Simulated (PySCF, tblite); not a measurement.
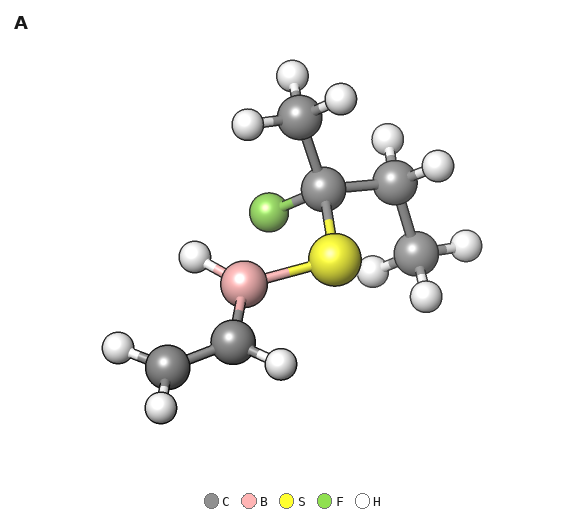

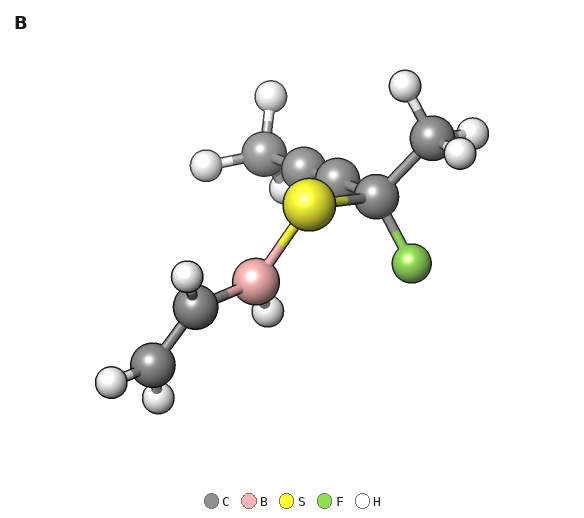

Two related species, optimised with GFN2-xTB; properties computed with PySCF 2.14.0. Both: charge 0, singlet.

Identify both.

A is C6H12BFS (C=CBS[C@](C)(F)CC), B is C7H10BFS (C=CBS[C@@](C)(F)C#CC).

Compare them. With PBE0/pcSseg-1: dipole moment (D), HOMO–LUMO gap (eV), HOMO energy (Kohn–Sham orbital) (eV), shielding of B (ppm), Hirshfeld charge of B (e), IAO charge of B (e). With GFN2-xTB: mean B–C length (Å), mean B–H length (Å), mean B–S length (Å).

```json
{"quantity": "dipole moment (D)", "A": "1.28", "B": "2.32"}
{"quantity": "HOMO–LUMO gap (eV)", "A": "5.89", "B": "5.70"}
{"quantity": "HOMO energy (Kohn–Sham orbital) (eV)", "A": "−7.42", "B": "−7.25"}
{"quantity": "shielding of B (ppm)", "A": "40.9", "B": "39.6"}
{"quantity": "Hirshfeld charge of B (e)", "A": "0.07", "B": "0.07"}
{"quantity": "IAO charge of B (e)", "A": "−0.08", "B": "−0.07"}
{"quantity": "mean B–C length (Å)", "A": "1.544", "B": "1.545"}
{"quantity": "mean B–H length (Å)", "A": "1.168", "B": "1.168"}
{"quantity": "mean B–S length (Å)", "A": "1.768", "B": "1.768"}
```

Each is one conformer, and GFN2-xTB frequency runs at these geometries show minima.

The geometry is semi-empirical. Around B such bond lengths and angles can be off by a tenth of an ångström or more and by several degrees, and values that hang on the shape move with them.

Wall time of the runs with 20 to 21 atoms in the input: PBE0/pcSseg-1 NMR shielding in PySCF (2 runs), 3 to 4 min each. They ran on one thread of Intel Xeon at 2.5 GHz. Each time covers all that its run computed. The hosts were shared with other jobs, which can slow a run.
